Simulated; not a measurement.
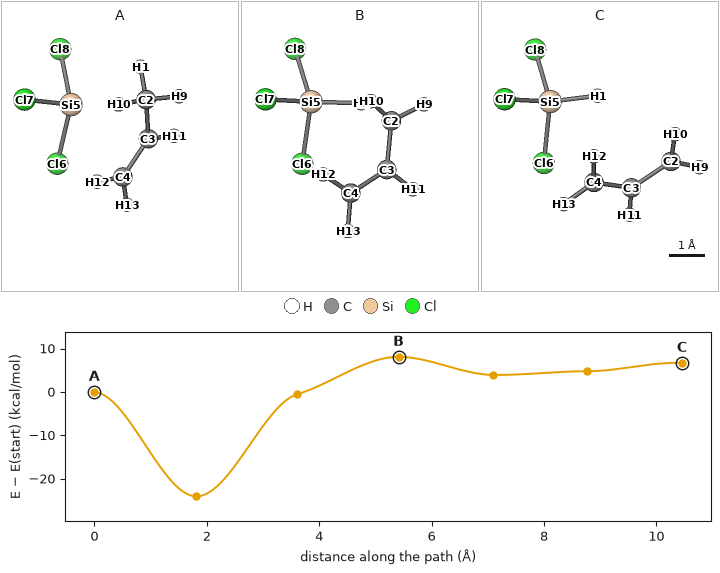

NEB run on C3H6Cl3Si (multiplicity 2), made up of C₃H₆ and SiCl$_{3}$. Images are numbered from 0 (start) to 6 (end). Frames A to C are images 0, 3, 6. Style: ball-and-stick. Shown from a free direction.

Theory: UKS SPW92 (LDA)/def2-SVP. Set-up: 5 movable images; climbing image.

### Read off the barrier and say what moves.

A hydrogen atom shifts from one atom to another. Breaking: H1–C2 (1.09 → 1.55 at the top → 3.12 Å). Forming: H1–Si5 (3.28 → 1.61 at the top → 1.47 Å). Relative to the start the highest point is image 3 at +8.1 kcal/mol and the end lies at +6.7 kcal/mol, but the profile dips to −24.1 kcal/mol at image 1 on the way, so an end point isn't at the bottom of its valley along this path. The band converged in 38 iterations. The largest component of the band force went from 2.8 to 0.029 eV/Å. The climbing image converged on the top of the path. The largest force component is 0.82 eV/Å at the start and 0.71 eV/Å at the end; unless such forces sit on atoms held in place, that end is no minimum, and the barrier measured from it can be far off.

Limits of the set-up: the start holds two separate molecules, 3.1 Å apart at their closest, whose relative position is a soft coordinate and is computed without a dispersion correction.

Cost: the run behind this (13 atoms in its input) took 5.9 min on 4 threads of AMD EPYC 7R13. Command: `dft run in.yaml --threads 4 --pin off --events-out ev --progress --plain --max-ram 66560MiB --backend cpu`. The host was shared, so the time is rough. The program was a development build.
